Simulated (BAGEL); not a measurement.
# BHSBr (SMILES S[B]Br) at ROHF/aug-cc-pVDZ (density fitting with qzvpp-jkfit)

What is the energy change on altering one bond length of BHSBr at ROHF/aug-cc-pVDZ (density fitting with qzvpp-jkfit)? 

The results are computed with BAGEL 1.2.2.

24 further runs of the same task are left out: 24 set aside as unsound or not needed.

**1. The structure to begin with**

The species is BHSBr (4 atoms), meant as a doublet with charge 0. SMILES: `S[B]Br`. The shape is that of a PBE0-D4/def2-TZVP optimisation.

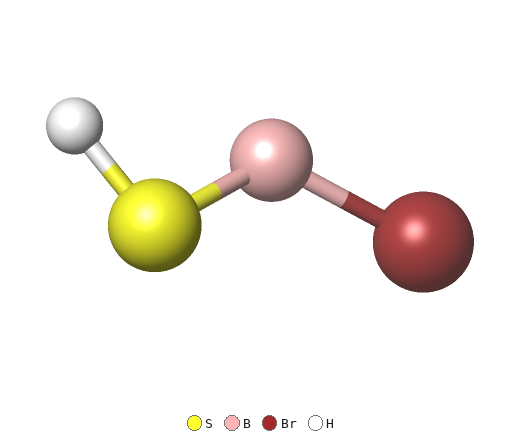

The structure, seen from a chosen angle (sulfur yellow, boron pink, bromine red, hydrogen white).

**2. The energy at ROHF/aug-cc-pVDZ (density fitting with qzvpp-jkfit)**

The input, input.json:

```json
{ "bagel": [

{
  "title": "molecule",
  "basis": "aug-cc-pvdz.json",
  "df_basis": "qzvpp-jkfit",
  "angstrom": true,
  "geometry": [
    { "atom": "S", "xyz": [      -0.702000,       0.264600,      -0.808500 ] },
    { "atom": "B", "xyz": [       0.466200,      -0.103000,       0.457200 ] },
    { "atom": "Br", "xyz": [       0.566600,      -1.738600,       1.383500 ] },
    { "atom": "H", "xyz": [      -0.275300,       1.516800,      -1.052500 ] }
  ]
},

{ "title": "rohf", "nopen": 1 },

{ "title": "print", "file": "orbitals.molden", "orbitals": true }

]}
```

The basis set aug-cc-pVDZ is read from a file made from the Basis Set Exchange's data (not shown).

The run is started by

```
BAGEL_NUM_THREADS=1 BAGEL input.json > input.out
```

What it wrote:

```text
* using 1 threads per process

  ===============================================================
  ===============================================================

  *** Geometry ***

  { "atom" : "S", "xyz" : [     -1.326588,      0.500022,     -1.527844 ] },
  { "atom" : "B", "xyz" : [      0.880990,     -0.194642,      0.863983 ] },
  { "atom" : "Br", "xyz" : [      1.070719,     -3.285478,      2.614436 ] },
  { "atom" : "H", "xyz" : [     -0.520242,      2.866337,     -1.988937 ] },

  Number of auxiliary basis functions:      487

  Since a DF basis is specified, we compute 2- and 3-index integrals:
    o Being stored without compression. Storage requirement is 0.035 GB

  Number of basis functions:       95
  Number of electrons      :       57

    * METHOD: MOLECULE                             0.28

  *** Open-shell HF ***

  === Nuclear Repulsion ===
   176.8932432422

      * DIIS with orbital gradients will be used.

  === ROHF iteration (aug-cc-pvdz.json) ===
      0      -2995.08824772          0.02154925           0.20
      1      -2995.17238401          0.01108283           0.19
      2      -2995.18961322          0.00556469           0.19
      3      -2995.19436523          0.00159391           0.19
      4      -2995.19589224          0.00049714           0.19
      5      -2995.19620001          0.00014053           0.20
      6      -2995.19626275          0.00003849           0.20
      7      -2995.19627984          0.00001423           0.19
      8      -2995.19628425          0.00000609           0.19
      9      -2995.19628564          0.00000172           0.19
     10      -2995.19628637          0.00000067           0.19
     11      -2995.19628637          0.00000029           0.20
     12      -2995.19628639          0.00000009           0.19
     13      -2995.19628638          0.00000003           0.19
     14      -2995.19628638          0.00000002           0.19
     15      -2995.19628638          0.00000001           0.18
    * SCF iteration converged.

    * S^2 (ROHF) is 0.7500

    * Permanent dipole moment:
           (    0.009367,    -0.497940,     0.262360) a.u.

    * METHOD: ROHF                                 3.36

    * METHOD: PRINT                                0.02

  ===============================================================
```

Run time: 3.9 s. Hardware: 1 thread of Arm Neoverse V1, shared host; peak memory 0.14 GiB.

**3. The distorted shape, same level**

The input, hf.json:

```json
{ "bagel": [

{
  "title": "molecule",
  "basis": "aug-cc-pvdz.json",
  "df_basis": "qzvpp-jkfit",
  "angstrom": "true",
  "geometry": [
    { "atom": "S", "xyz": [      -1.052488,       0.374889,      -1.188241 ] },
    { "atom": "B", "xyz": [       0.466200,      -0.103000,       0.457200 ] },
    { "atom": "Br", "xyz": [       0.566600,      -1.738600,       1.383500 ] },
    { "atom": "H", "xyz": [      -0.625788,       1.627089,      -1.432241 ] }
  ]
},

{
  "title": "rohf",
  "nopen": 1
},

{
  "title": "print",
  "file": "orbitals.molden",
  "orbitals": "true"
}

]}
```

The basis set aug-cc-pVDZ is read from a file made from the Basis Set Exchange's data (not shown).

The run is started by

```
BAGEL_NUM_THREADS=1 BAGEL hf.json > hf.out
```

What it wrote:

```text
* using 1 threads per process

  ===============================================================
  ===============================================================

  *** Geometry ***

  { "atom" : "S", "xyz" : [     -1.988914,      0.708438,     -2.245450 ] },
  { "atom" : "B", "xyz" : [      0.880990,     -0.194642,      0.863983 ] },
  { "atom" : "Br", "xyz" : [      1.070719,     -3.285478,      2.614436 ] },
  { "atom" : "H", "xyz" : [     -1.182568,      3.074753,     -2.706543 ] },

  Number of auxiliary basis functions:      487

  Since a DF basis is specified, we compute 2- and 3-index integrals:
    o Being stored without compression. Storage requirement is 0.035 GB

  Number of basis functions:       95
  Number of electrons      :       57

    * METHOD: MOLECULE                             0.27

  *** Open-shell HF ***

  === Nuclear Repulsion ===
   159.0597142037

      * DIIS with orbital gradients will be used.

  === ROHF iteration (aug-cc-pvdz.json) ===
      0      -2995.05338946          0.01539131           0.19
      1      -2995.11883761          0.00717478           0.18
      2      -2995.13287882          0.00291748           0.19
      3      -2995.13809938          0.00194841           0.18
      4      -2995.14258115          0.00106348           0.18
      5      -2995.14459643          0.00055318           0.18
      6      -2995.14516300          0.00012072           0.19
      7      -2995.14548711          0.00004982           0.19
      8      -2995.14548126          0.00002471           0.19
      9      -2995.14548060          0.00000984           0.18
     10      -2995.14548144          0.00000370           0.19
     11      -2995.14548315          0.00000122           0.19
     12      -2995.14548447          0.00000067           0.19
     13      -2995.14548449          0.00000030           0.19
     14      -2995.14548435          0.00000009           0.19
     15      -2995.14548431          0.00000005           0.19
     16      -2995.14548430          0.00000002           0.19
     17      -2995.14548430          0.00000001           0.19
    * SCF iteration converged.

    * S^2 (ROHF) is 0.7500

    * Permanent dipole moment:
           (   -0.456432,    -0.071722,    -0.384845) a.u.

    * METHOD: ROHF                                 3.63

    * METHOD: PRINT                                0.02

  ===============================================================
```

Wall time 4.2 s (1 thread of Arm Neoverse V1, shared host); peak memory 0.14 GiB.

**4. What came out**

At ROHF/aug-cc-pVDZ (density fitting with qzvpp-jkfit):

| quantity | value |
| --- | --- |
| first shape: total energy | -2995.19629 Eh |
| first shape: dipole moment | 1.43 D |
| first shape: ⟨S²⟩ | 0.750 |
| distorted shape: total energy | -2995.14548 Eh |
| distorted shape: dipole moment | 1.53 D |
| distorted shape: ⟨S²⟩ | 0.750 |
| energy change with the S1–B2 bond stretched from 1.761 to 2.290 Å | 1.382 eV |

With the S1–B2 bond stretched from 1.761 to 2.290 Å the energy rises by 1.38 eV (133 kJ/mol). The first shape isn't relaxed at this level, so the change isn't measured from a minimum.
